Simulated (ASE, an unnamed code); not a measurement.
## A ladder of settings on CsSnBr3/CsSnI3 superlattice along [110] (30 atoms)

One fixed geometry of CsSnBr3/CsSnI3 superlattice along [110] (30 atoms) is solved on a ladder of settings. A setting counts as converged where the r.m.s. difference of forces stays under 1 % of the r.m.s. force.

Main program and level: unnamed code; Kohn-Sham DFT, PBE, PAW (set soft_2, large core), plane waves.

### Step 1. Set-up

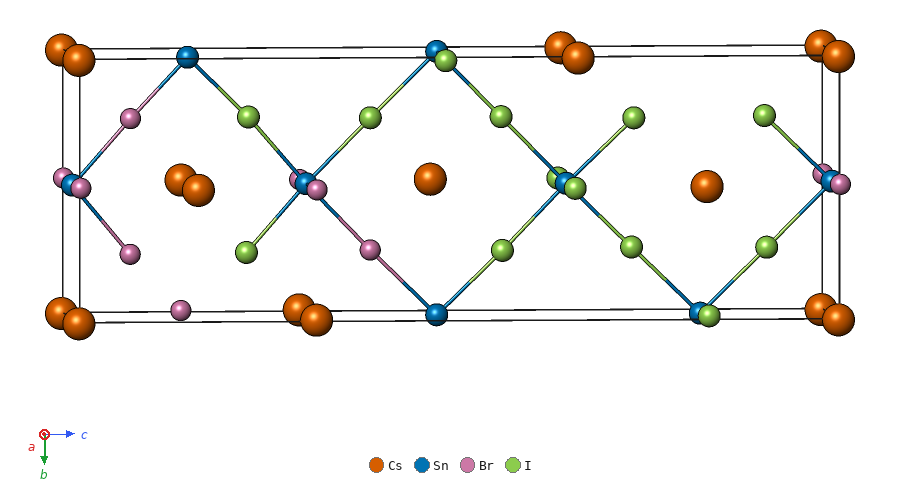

The cell as given, from the side, with the c axis across the page (caesium orange, tin blue, bromine pink, iodine green). Some periodic images of atoms are drawn too.

The cell holds 30 atoms: 6 Cs, 6 Sn, 6 Br and 12 I. Cell: a = 6.206 Å, b = 8.776 Å, c = 25.380 Å, α = 90.0°, β = 90.0°, γ = 90.0°. It derives from CsSnBr3 and CsSnI3. Cubic perovskite-type lattice with in-plane constant 6.2057 Å; 1 period of CsSnBr3 and 2 of CsSnI3 along [110], 1 x 1 in-plane cells; the two parts stretched along z by 0.8919 and 1.0; Br and I allowed to swap sites within 5.0 Å of one interface; every coordinate displaced by a Gaussian of 0.05 Å. Regions: CsSnBr3, 10 atoms (2 Cs, 2 Sn, 4 Br and 2 I); CsSnI3, 20 atoms (4 Sn, 2 Br, 4 Cs and 10 I).

What the set-up can't give: The host structure and its lattice constant were typed by rule, without a check against the phase diagram. No spin–orbit coupling is included, so levels derived from the heavy atoms are approximate.

### Step 2. Plane-wave single point

The first run fixes the reference, at a cutoff of 420 eV.

input.yaml

```yaml
crystal:
  lattice:
    - [6.2057, 0.0, 0.0]
    - [0.0, 8.77619, 0.0]
    - [0.0, 0.0, 25.37986]
  atoms:
    - { symbol: Cs, position: [0.99473, 0.00445, 0.99876] }
    - { symbol: Sn, position: [0.51357, 0.01354, 0.15283] }
    - { symbol: Br, position: [0.01522, 0.99463, 0.15536] }
    - { symbol: Br, position: [0.48883, 0.76168, 0.07787] }
    - { symbol: Br, position: [0.50775, 0.24568, 0.07778] }
    - { symbol: Cs, position: [0.00369, 0.49994, 0.15591] }
    - { symbol: Sn, position: [0.49969, 0.4965, 0.30921] }
    - { symbol: Br, position: [0.99537, 0.50052, 0.31222] }
    - { symbol: I, position: [0.50618, 0.24199, 0.23312] }
    - { symbol: I, position: [0.49004, 0.75684, 0.2309] }
    - { symbol: Cs, position: [0.00236, 0.99514, 0.31152] }
    - { symbol: Sn, position: [0.50306, 0.99668, 0.48106] }
    - { symbol: I, position: [0.99182, 0.01284, 0.48187] }
    - { symbol: Br, position: [0.4963, 0.74956, 0.39373] }
    - { symbol: I, position: [0.49846, 0.2475, 0.3938] }
    - { symbol: Cs, position: [0.00931, 0.50123, 0.48392] }
    - { symbol: Sn, position: [0.4831, 0.50077, 0.65203] }
    - { symbol: I, position: [0.99725, 0.49966, 0.65217] }
    - { symbol: I, position: [0.50337, 0.24567, 0.56583] }
    - { symbol: I, position: [0.4829, 0.75435, 0.56804] }
    - { symbol: Cs, position: [0.00487, 0.00495, 0.65587] }
    - { symbol: Sn, position: [0.51268, 0.99538, 0.82783] }
    - { symbol: I, position: [0.98882, 0.98687, 0.82874] }
    - { symbol: I, position: [0.50421, 0.7431, 0.73757] }
    - { symbol: I, position: [0.50118, 0.25271, 0.74063] }
    - { symbol: Cs, position: [0.98497, 0.49624, 0.826] }
    - { symbol: Sn, position: [0.5021, 0.49741, 0.00151] }
    - { symbol: Br, position: [0.99956, 0.48979, 0.0012] }
    - { symbol: I, position: [0.49705, 0.24695, 0.91275] }
    - { symbol: I, position: [0.48553, 0.74716, 0.91593] }
kpoints:
  mp_grid: { grid: [2, 1, 1] }
hamiltonian:
  xc: pbe
  pseudopotentials: { kind: paw, core: large }
scf:
  occupations: { method: fixed }
output:
  forces: true
  stress: true
  populations: intrinsic
  dos:
    method: { smearing: { sigma: 0.1 } }
    de: 0.1
    projected:
      site_lists:
        Br: [Br]
        Cs: [Cs]
        I: [I]
        Sn: [Sn]
        CsSnBr3: [0, 1, 2, 3, 4, 5, 8, 9, 26, 27]
        CsSnI3: [6, 7, 10, 11, 12, 13, 14, 15, 16, 17, 18, 19, 20, 21, 22, 23, 24, 25, 28, 29]
  eigenvalues: true
  bader: true
  write_density: true
  write_potential: true
  volumetric_format: npy
  elf: true
```

Launch:

```console
dft run input.yaml --threads 4 --pin off --max-ram 8192MiB --backend cpu --events-out ev --progress --plain --runs-dir out
```

Numbers of over 12 decimals in the logs are rounded to 6 here.

What it wrote:

```text
Engine: dft, aarch64-unknown-linux-gnu
Pseudopotentials: kind: paw
Pseudopotential: Cs, paw, valence charge 9, recommended cutoff 420 eV (normal), Cs.paw
Pseudopotential: Sn, paw, valence charge 14, recommended cutoff 420 eV (normal), Sn.paw
Pseudopotential: Br, paw, valence charge 7, recommended cutoff 420 eV (normal), Br.paw
Pseudopotential: I, paw, valence charge 7, recommended cutoff 420 eV (normal), I.paw#standard-large-core
[... 5 lines on functional and potentials left out ...]
Crystal: 30 atoms, lattice volume = 1382.248 Å³
Basis set: ecut = 420 eV, 27045 PW (Γ), exchange–correlation on 90×120×360 points (8 copies of the dense FFT grid, shifted against one another)
Bands: 162, of which v1, the nominal top of the filled ones, is band 132 counted from 1 (131 counted from 0)
Symmetry: 1 space group operations
Space group: P1 (ITA 1), of the structure as read, at distance tolerance 1.1e-4 Å
k-points: 2
[... 9 lines on functional and potentials left out ...]
Initial density: superposition of atomic densities (chi_scale 0.1, normalization cell, long waves 47 % of neutral atoms (reshape's long-wave potential 1.47 eV rms, cloud 3.83 Å wide))
Initial wavefunctions: pseudopotential atomic-orbital guess
Functional: x = pbe(κ = 0.804, μ = 0.219515), c = pbe(β = 0.066725)
SCF iter   1: F=—  HF=-148916.143464 eV  |F-HF|=—  |Δ(HF+E_count)|=         —  Δρ=1.90e-2  dr2=3.65e1  ethr=3.10e-3  ⟨swp⟩=5.0  Hψ=1126  notcnv=0  defer=53
preconditioner: auto → Resta (q_TF=auto, 2.070 Å⁻¹)  ε∞=3.7  [insulator: Δε(μ)=0.089 eV  Ē_g=7.814 eV  n_scr=196 (ndim 8)  ℏωp=12.8 eV  f_vac=0.008  ε∞_Penn≈3.7]
SCF iter   2: F=—  HF=-148912.247414 eV  |F-HF|=—  |Δ(HF+E_count)|=    3.90e0  Δρ=1.08e-2  dr2=2.18e1  ethr=3.10e-3  ⟨swp⟩=3.5  Hψ=626  notcnv=0  defer=56
SCF iter   3: F=—  HF=-148910.356863 eV  |F-HF|=—  |Δ(HF+E_count)|=    1.89e0  Δρ=6.73e-3  dr2=2.48e0  ethr=3.10e-3  ⟨swp⟩=4.0  Hψ=775  notcnv=0  defer=55
SCF iter   4: F=—  HF=-148909.446519 eV  |F-HF|=—  |Δ(HF+E_count)|=   9.10e-1  Δρ=2.46e-3  dr2=4.57e-1  ethr=9.39e-4  ⟨swp⟩=3.0  Hψ=648  notcnv=0  defer=55
SCF iter   5: F=—  HF=-148909.334560 eV  |F-HF|=—  |Δ(HF+E_count)|=   1.12e-1  Δρ=1.21e-3  dr2=8.28e-2  ethr=1.73e-4  ⟨swp⟩=3.0  Hψ=441  notcnv=0  defer=56
SCF iter   6: F=—  HF=-148909.327650 eV  |F-HF|=—  |Δ(HF+E_count)|=   6.91e-3  Δρ=4.60e-4  dr2=1.26e-2  ethr=3.14e-5  ⟨swp⟩=3.5  Hψ=380  notcnv=0  defer=56
SCF iter   7: F=—  HF=-148909.327664 eV  |F-HF|=—  |Δ(HF+E_count)|=   1.45e-5  Δρ=1.80e-4  dr2=2.34e-3  ethr=4.77e-6  ⟨swp⟩=3.0  Hψ=560  notcnv=0  defer=56
SCF iter   8: F=—  HF=-148909.327607 eV  |F-HF|=—  |Δ(HF+E_count)|=   5.72e-5  Δρ=6.92e-5  dr2=1.67e-4  ethr=8.86e-7  ⟨swp⟩=2.5  Hψ=536  notcnv=0  defer=56
SCF iter   9: F=—  HF=-148909.327646 eV  |F-HF|=—  |Δ(HF+E_count)|=   3.88e-5  Δρ=2.14e-5  dr2=1.63e-5  ethr=6.31e-8  ⟨swp⟩=2.5  Hψ=541  notcnv=0  defer=56
SCF iter  10: F=—  HF=-148909.327476 eV  |F-HF|=—  |Δ(HF+E_count)|=   1.70e-4  Δρ=5.49e-6  dr2=1.37e-6  ethr=6.18e-9  ⟨swp⟩=2.0  Hψ=540  notcnv=0  defer=56
SCF iter  11: F=—  HF=-148909.327477 eV  |F-HF|=—  |Δ(HF+E_count)|=   2.73e-7  Δρ=2.17e-6  dr2=2.33e-7  ethr=5.19e-10  ⟨swp⟩=2.5  Hψ=541  notcnv=0  defer=56
SCF iter  12: F=-148909.327477 eV  HF=-148909.327477 eV  |F-HF|=3.35e-9  |Δ(HF+E_count)|=   2.73e-8  Δρ=6.85e-7  dr2=2.41e-8  ethr=3.79e-11  ⟨swp⟩=34.0  Hψ=4272  notcnv=0
SCF 1 converged in 12 iterations: F = -148909.327477 eV  dr2 = 2.41e-8
  greatest PAW one-centre occupation: 0.993 electrons in one spin orbital (limit 2), on the Sn atom at site 26 (counted from 0), in its partial waves of l = 2
SCF converged after 12 iterations
Free energy (F): -148909.327477 eV
Harris-Foulkes:  -148909.327477 eV  (|F-HF|=3.35e-9)
Internal energy: -148909.327477 eV  (E = F + TS)
E sigma→0 (E₀):  -148909.327477 eV
Fermi energy:    4.075633 eV
--- Per-component energies (eV) ---
  E_band       = -1715.826280
  E_kinetic    = 3850.133256
  E_local      = -15285.517064  (includes V_loc(G=0)·N_el)
  E_nonlocal   = 1409.725294
  E_hartree    = 6894.326303
  E_xc         = -10098.459690
  E_vxc        = -3247.174324  (∫ρ·V_xc dr)
  E_paw        = -122785.935553  (= ΣΔE_a)
  E_vpaw       = -2231.640411  (= ΣTr[D̂ρ^β])
  E_aug_tail   = 0.000497  (compensation charges beyond the density's cutoff)
  E_ewald      = -12893.600519
  E_smearing   = -0.000000  (= −TS)
  E_closure    = -0.000000  (closes the sum)
  Σ components = -148909.327477   (vs F -148909.327477, Δ=0.00e0)
--- Forces (eV/Å), atoms counted from 1 ---
  atom   1  Cs     0.01163388    -0.01701005     0.04820652
  atom   2  Sn     0.06413791    -0.70429831    -0.68108552
  atom   3  Br     0.03577958     0.03979287     0.00268291
  atom   4  Br    -0.02650476    -0.40246466    -0.37182733
  atom   5  Br    -0.06987787     0.43502961    -0.33615729
  atom   6  Cs     0.00614028     0.06494384    -0.04309782
  atom   7  Sn     0.10088948     0.59915233     0.85908330
  atom   8  Br    -0.01560956    -0.00252366    -0.04670562
  atom   9  I     -0.06128818     0.27922995     0.31316551
  atom  10  I     -0.05627244    -0.16297183     0.20356296
  atom  11  Cs     0.00785086    -0.07510240     0.08896973
  atom  12  Sn     0.10589180    -0.27696124    -0.45731796
  atom  13  I     -0.08118920     0.10781654     0.03511960
  atom  14  Br    -0.01712357    -0.03197673     0.03074300
[...]
atom  29  I     -0.01525770     0.02149121    -0.00334380
  atom  30  I     -0.03428621     0.07226757    -0.10184937
  max |Σ_I F_I| component: 5.22e-5 eV/Å
--- Stress (GPa, compression-positive) ---
        0.761504      -0.008289      -0.002509
       -0.008289       1.980038      -0.120726
       -0.002509      -0.120726       0.771324
  P = ⅓ Tr σ = 1.1710 GPa (11.710 kbar)
--- Band table (eV) ---
  k-point 0: bands = ["-18.2632", "-18.2573", "-18.2544", "-18.2237", [... 146 levels ...], "7.7200", "7.7701", "7.7830", "7.7952", "7.8909", "7.9148", "7.9332", "7.9778", "8.0566", "8.0771", "8.1224", "8.1501"]
  k-point 1: bands = ["-18.2616", "-18.2569", "-18.2545", "-18.2238", [... 146 levels ...], "7.7699", "7.8560", "7.9734", "8.1256", "8.1279", "8.1633", "8.1987", "8.2326", "8.3117", "8.3754", "8.4148", "8.4525"]
--- intrinsic populations: 30 sites ---
  site symbol       q [e]
     0     Cs      8.2126
     1     Sn     13.5712
     2     Br      7.5393
[...]
29      I      7.3460
  spilling = 0.000000 (of n_electrons = 264.000000)
--- Bader charges: 30 sites ---
  site symbol  charge [e]  shift [e]
     0     Cs      0.8846     0.0000
     1     Sn      1.0780     0.0001
     2     Br     -0.7296     0.0000
[...]
29      I     -0.5902     0.0000
  estimated error of the sums over rays = 3.7e-4 e
```

Elapsed: 1.9 min, on 4 threads of Arm Neoverse N1, shared host; peak memory 2.7 GiB; 7.7 min of CPU time.

The program notes that potentials were chosen by core size.

The run gave:

- free energy: -148909.3275 eV
- free energy per atom: -4963.6442 eV/atom
- SCF cycles: 12
- pressure: 1.171 GPa
- r.m.s. force component: 0.1988 eV/Å
- longest force: 1.052 eV/Å
- Fermi energy: 4.076 eV
- gap (highest filled to lowest empty level): 0.3551 eV

The r.m.s. force component of 0.20 eV/Å and the pressure of 1.2 GPa set the scale for the differences below.

### Step 3. Functional PBEsol

PBEsol restores the gradient expansion of exchange for slowly varying densities and usually gives shorter bonds in solids than PBE.

This step: Kohn-Sham DFT, PBEsol, PAW (set soft_2, large core), plane waves (unnamed code).

input.yaml, the sections that differ from step 2:

```yaml
hamiltonian:
  xc: pbesol
  pseudopotentials: { kind: paw, core: large }
output:
  forces: true
  stress: true
  populations: true
  dos:
    method: { smearing: { sigma: 0.08 } }
    de: 0.1
    projected:
      site_lists:
        Br: [Br]
        Cs: [Cs]
        I: [I]
        Sn: [Sn]
        CsSnBr3: [0, 1, 2, 3, 4, 5, 8, 9, 26, 27]
        CsSnI3: [6, 7, 10, 11, 12, 13, 14, 15, 16, 17, 18, 19, 20, 21, 22, 23, 24, 25, 28, 29]
  eigenvalues: true
# crystal, kpoints, scf: as in step 2
```

What it wrote:

```text
[...]
Crystal: 30 atoms, lattice volume = 1382.248 Å³
Basis set: ecut = 420 eV, 27045 PW (Γ), exchange–correlation on 90×120×360 points (8 copies of the dense FFT grid, shifted against one another)
Bands: 162, of which v1, the nominal top of the filled ones, is band 132 counted from 1 (131 counted from 0)
Symmetry: 1 space group operations
[...]
k-points: 2
[...]
SCF iter   1: F=—  HF=-146711.213530 eV  |F-HF|=—  |Δ(HF+E_count)|=         —  Δρ=1.91e-2  dr2=3.81e1  ethr=3.10e-3  ⟨swp⟩=5.0  Hψ=1127  notcnv=0  defer=53
[...]
SCF iter  11: F=—  HF=-146704.046509 eV  |F-HF|=—  |Δ(HF+E_count)|=   3.15e-7  Δρ=2.36e-6  dr2=3.21e-7  ethr=6.71e-10  ⟨swp⟩=2.0  Hψ=536  notcnv=0  defer=56
SCF iter  12: F=-146704.046509 eV  HF=-146704.046509 eV  |F-HF|=1.74e-8  |Δ(HF+E_count)|=   3.71e-8  Δρ=7.83e-7  dr2=2.99e-8  ethr=3.79e-11  ⟨swp⟩=29.5  Hψ=2852  notcnv=0
SCF 1 converged in 12 iterations: F = -146704.046509 eV  dr2 = 2.99e-8
[...]
SCF converged after 12 iterations
Free energy (F): -146704.046509 eV
[...]
Internal energy: -146704.046509 eV  (E = F + TS)
E sigma→0 (E₀):  -146704.046509 eV
Fermi energy:    3.939975 eV
[...]
Σ components = -146704.046509   (vs F -146704.046509, Δ=0.00e0)
--- Forces (eV/Å), atoms counted from 1 ---
  atom   1  Cs     0.01116776    -0.00890910     0.05063365
  atom   2  Sn     0.05398281    -0.67554771    -0.66053814
  atom   3  Br     0.05862763     0.03952538     0.01652239
  atom   4  Br    -0.03363513    -0.38107688    -0.34068786
[...]
atom  30  I     -0.03559149     0.08080068    -0.09504482
  max |Σ_I F_I| component: 1.28e-5 eV/Å
--- Stress (GPa, compression-positive) ---
       -0.381110      -0.007952      -0.002589
       -0.007952       0.792054      -0.112117
       -0.002589      -0.112117      -0.485072
  P = ⅓ Tr σ = -0.0247 GPa (-0.247 kbar)
--- Band table (eV) ---
[...]
--- Löwdin populations: 30 sites ---
  site symbol       q [e]
     0     Cs      8.2339
     1     Sn     13.5694
     2     Br      7.4824
[...]
29      I      7.2882
  spilling = 0.003369 (of n_electrons = 264.000000)
```

The job ended after 32 s (4 threads; peak memory 2.7 GiB; 2.1 min of CPU time).

Forces differ from the reference by 16 meV/Å r.m.s., 8.3 % of their size; the pressure by -1.2 GPa and the gap by -0.063 eV.

(Continued in part 2 of 3.)

[Logs are printed without paths, hosts, clocks, repeated set-up lines and the standing remarks that a program may print on its own settings, such as how far it seeks lower states.]

[Hosts, paths, dates, database ids (printed as entryN), source tags and the programs' standing remarks are cut or masked in the printed files.]
